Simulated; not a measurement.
**CH₅FOSi: density, localisation and related maps**

```yaml
atoms:
  - { symbol: C, position_ang: [-0.5214, -1.2387, -0.8993] }
  - { symbol: F, position_ang: [-0.6249, -1.4935, 1.8888] }
  - { symbol: O, position_ang: [-1.8900, 0.6396, 0.8833] }
  - { symbol: Si, position_ang: [-1.5194, -0.9523, 0.6408] }
  - { symbol: H, position_ang: [-1.0656, -0.8909, -1.7909] }
  - { symbol: H, position_ang: [0.4418, -0.7060, -0.8541] }
  - { symbol: H, position_ang: [-0.3034, -2.3105, -1.0263] }
  - { symbol: H, position_ang: [-2.8127, -1.6737, 0.6608] }
  - { symbol: H, position_ang: [-1.1692, 1.2752, 0.8565] }
```

Geometry: PBE0-D3(BJ)/def2-SVP.

These are results of isolated molecule in a Gaussian basis; Kohn-Sham density functional theory, functional PBE0, not measurements.

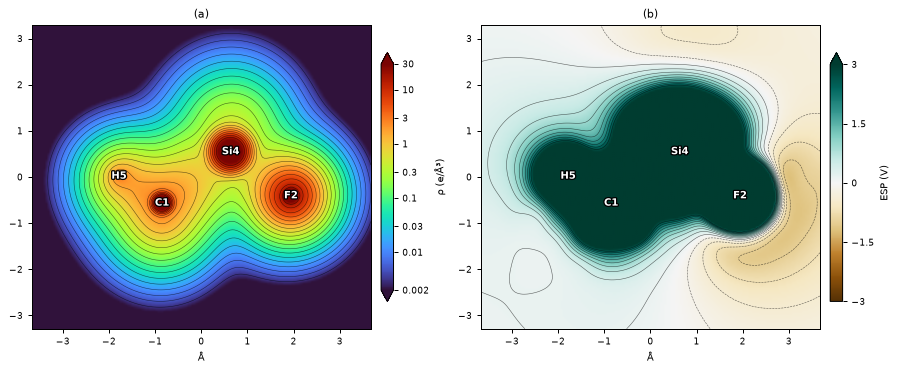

Figure 1. (a) total electron density; (b) molecular electrostatic potential on the plane of atoms Si4, C1 and H5.

Read the bonding off the picture.

Answer. The plane passes through C, F, Si and H nuclei.
Si–F (1.63 Å): ρ is about 1.1 e/Å³ halfway.
C–Si (1.86 Å): ρ is about 1 e/Å³ halfway.
C–H (1.10 Å): ρ is about 1.9 e/Å³ halfway.
In this plane, outside the dense part of the molecule, the potential is most negative (−1.2 V) near F2.

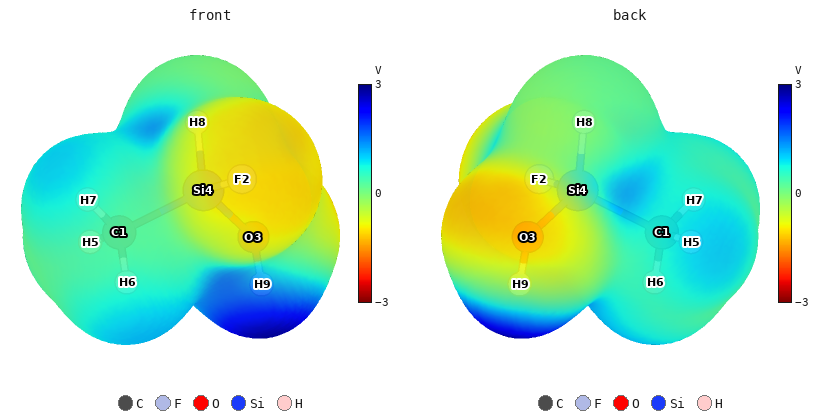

Figure 2. The electrostatic potential painted on the density surface at 0.002 e/bohr³, seen from the front and from behind; red is negative and blue positive.

Describe the electrostatic potential map.

Answer. The most negative region (about −1.2 V) lies over O3, the most positive (about +2.8 V) over H9. O3 is a likely acceptor of a hydrogen bond.

What dipole moment does the calculation give?

Answer. Its dipole moment is 2.19 D.

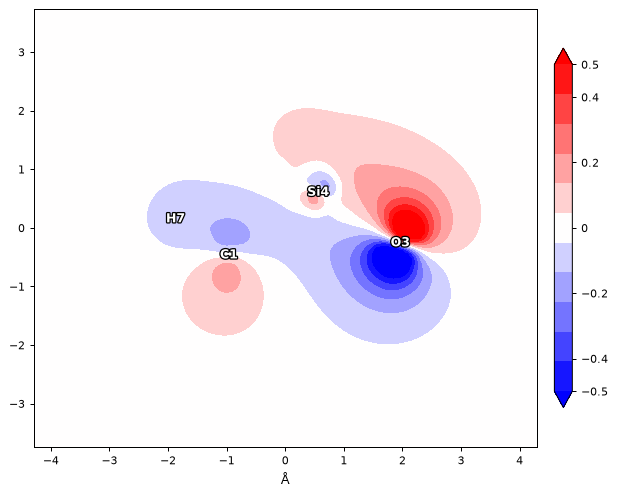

Figure 3. The HOMO−1 on the plane of atoms C1, Si4 and O3 (values in Å⁻³ᐟ²; the overall sign is arbitrary).

Describe this orbital and give its energy.

Answer. Its weight (Hirshfeld) is mainly on O3 (about 65 %) and F2 (about 10 %). Its energy is −9.85 eV.

The run behind this (9 atoms in its input) took 1.9 s (wall time) on 2 threads of AMD EPYC 9B45 (Zen 5). Launch command: `dft run input.yaml --threads 2 --pin off --max-ram 4350MiB --events-out events.jsonl --progress --plain --runs-dir runs`. The host was shared with other jobs. The program was a development build.
